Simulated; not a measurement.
# Calculations on C2H4BS

**1. Relaxation**

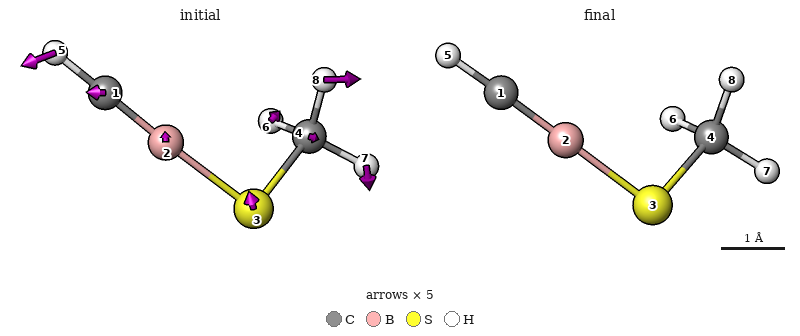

The structure of C₂H₄BS (charge −1) before (left) and after (right) a relaxation, at one scale. The purple arrows give the displacements, magnified 5 times.

The picture is a ball-and-stick view, seen at a tilt.

The run was meant to prepare an end point of a later path (hydrogen shift) calculation, from a guessed geometry; whether the relaxed structure still is that end point isn't judged here.

Theory: UKS revPBE-D4/def2-SVP. Set-up: collinear spin; force threshold 0.02 eV/Å; at most 50 steps.

**What changed between the two?**

After 5 geometry steps the energy has fallen by 7.43 kJ/mol. Largest force component: 2.5 eV/Å at the start, 0.016 eV/Å at the end. The atom that moves furthest after the best rigid fit is H5 (0.13 Å). Largest moves by element: H 0.13 Å, C 0.07 Å, S 0.07 Å, B 0.04 Å. Among the contacts that change: C1–B2 1.311 → 1.344 Å, B2–S3 1.847 → 1.816 Å, C4–H6 1.090 → 1.111 Å, C1–H5 1.070 → 1.089 Å. Among the angles between lasting bonds that change: B2–S3–C4 100.1° → 102.7°.

Limits of the set-up: the basis has no diffuse functions, which an anion needs.

**2. Relaxation**

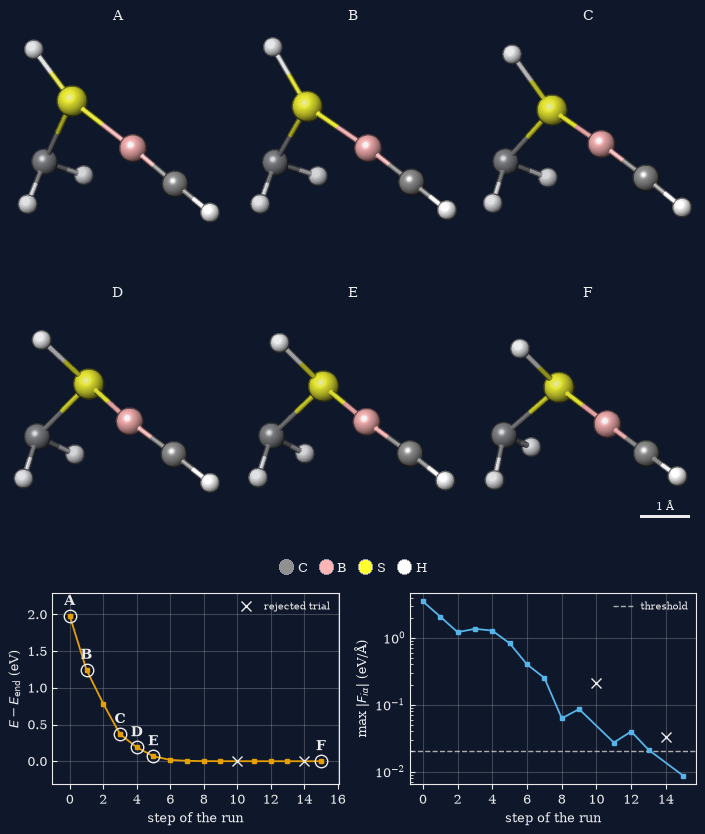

Frames of a relaxation of C$_{2}$H$_{4}$BS (charge −1), marked on the history of the run. A ball-and-stick model, seen from a free direction.

The run was meant to prepare an end point of a later path (hydrogen shift) calculation, from a guessed geometry; whether the relaxed structure still is that end point isn't judged here.

Computed with an electronic-structure code, UKS revPBE-D4/def2-SVP.

The input:
```yaml
crystal:
  periodic: [false, false, false]
  atoms:
    - { symbol: C, position_ang: [-2.31776, -0.49726, -0.42873] }
    - { symbol: B, position_ang: [-1.05027, -0.82085, -0.33972] }
    - { symbol: S, position_ang: [0.7483, -1.20917, -0.17933] }
    - { symbol: C, position_ang: [1.39531, 0.44796, 0.29499] }
    - { symbol: H, position_ang: [-3.35235, -0.23738, -0.51283] }
    - { symbol: H, position_ang: [1.23026, 1.15604, -0.5172] }
    - { symbol: H, position_ang: [1.90844, -1.95643, -0.17105] }
    - { symbol: H, position_ang: [0.88212, 0.8007, 1.18931] }
total_charge: -1
magnetization:
  spin_polarized: true
basis:
  gaussian: { orbitals: def2-SVP }
hamiltonian:
  xc: revpbe
  dispersion: d4
relax:
  f_tol: 0.02
  max_steps: 50
output:
  orbitals: {}
```

Command:
```bash
dft run input.yaml --threads 2 --pin off --max-ram 3072MiB --backend cpu --events-out ev --progress --plain --runs-dir out
```

Describe the path.

Answer. The largest move after the best rigid fit is that of H7, 0.88 Å. By element the largest moves are H 0.88 Å, S 0.61 Å, C 0.29 Å, B 0.11 Å. Among the contacts that change: S3–C4 1.841 → 1.770 Å, C1–B2 1.311 → 1.338 Å, C4–H6 1.090 → 1.115 Å, C1–H5 1.070 → 1.089 Å. Bond angles that change, for instance: B2–S3–H7 158.9° → 98.5°, B2–S3–C4 100.1° → 119.7°, S3–C4–H6 109.8° → 103.0°. After 13 accepted moves (15 points after the start) the energy has fallen by 1.979 eV. Largest force component: 3.5 eV/Å at the start, 0.0086 eV/Å at the end. The line search rejected the trial steps at points 10, 14 of the run, counted from 0. From step 0 to 1: H7 moves most (0.19 Å), energy −0.734 eV. From step 1 to 3: S and H atoms move most (0.34 Å), energy −0.875 eV. From step 3 to 4: S and H atoms move most (0.20 Å), energy −0.179 eV. From step 4 to 5: H6 moves most (0.15 Å), energy −0.122 eV. From step 5 to 15: H6 moves most (0.24 Å), energy −0.067 eV.

| step | E − E(0), eV | largest force component, eV/Å | note |
| --- | --- | --- | --- |
| 0 | 0.0000 | 3.5016 |  |
| 1 | -0.7342 | 2.0775 |  |
| 2 | -1.1952 | 1.2152 |  |
| 3 | -1.6096 | 1.3633 |  |
| 4 | -1.7889 | 1.2831 |  |
| 5 | -1.9111 | 0.8273 |  |
| 6 | -1.9603 | 0.4007 |  |
| 7 | -1.9729 | 0.2515 |  |
| 8 | -1.9770 | 0.0625 |  |
| 9 | -1.9781 | 0.0859 |  |
| 10 | -1.9778 | 0.2119 | rejected |
| 11 | -1.9784 | 0.0272 |  |
| 12 | -1.9785 | 0.0397 |  |
| 13 | -1.9786 | 0.0212 |  |
| 14 | -1.9785 | 0.0327 | rejected |
| 15 | -1.9786 | 0.0086 |  |

Limits of the set-up: the basis has no diffuse functions, which an anion needs.

**3. Path**

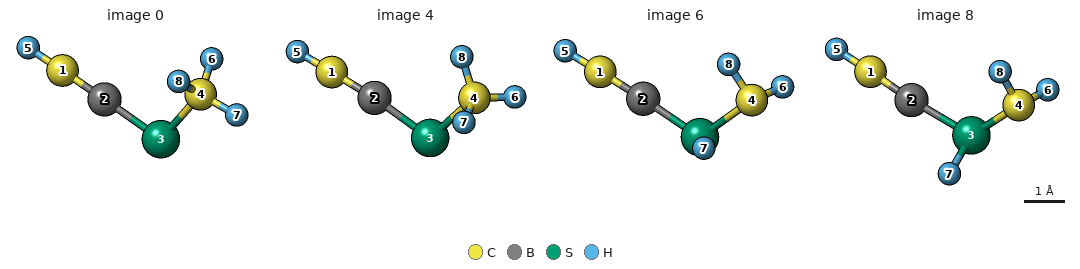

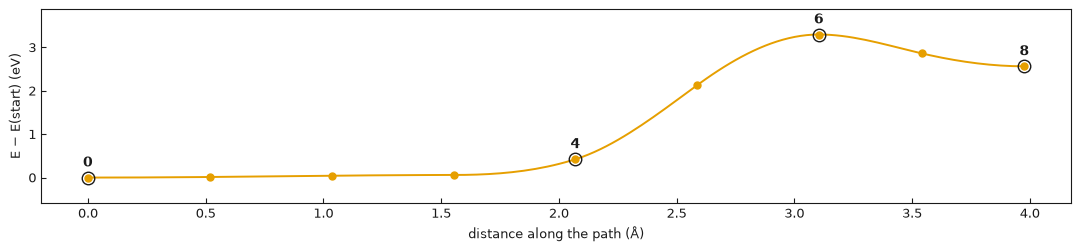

NEB run on C$_{2}$H$_{4}$BS (charge −1). Images are numbered from 0 (start) to 8 (end). A ball-and-stick model, seen at a tilt.

The calculation used an electronic-structure code, UKS revPBE-D4/def2-SVP. Run with 7 movable images; climbing image; force threshold 0.05 eV/Å; iteration limit 60; starting path through a guess of the saddle point.

What happens along the path, and what is the barrier?

Answer. The energy climbs by 3.30 eV to image 6 and then falls by 0.73 eV, so the end point sits at +2.56 eV. A hydrogen atom shifts from one atom to another. Breaking: C4–H7 (1.11 → 1.75 at the top → 2.51 Å). Forming: S3–H7 (2.45 → 1.42 at the top → 1.39 Å). The band is converged. At the top, the vibrational analysis gives one imaginary mode (1134i cm⁻¹), as a transition state must have.

Limits of the set-up: the basis has no diffuse functions, which an anion needs.

Wall-clock times: revPBE-D4/def2-SVP relaxation (2 runs, 8 atoms), 21 to 61 s each; revPBE-D4/def2-SVP vibrational analysis, 72 s; revPBE-D4/def2-SVP path search (8 atoms), 4.6 min. They ran on 2 threads of Arm Neoverse N1. This isn't a like-for-like benchmark. The hosts were shared with other jobs. The program was a development build.
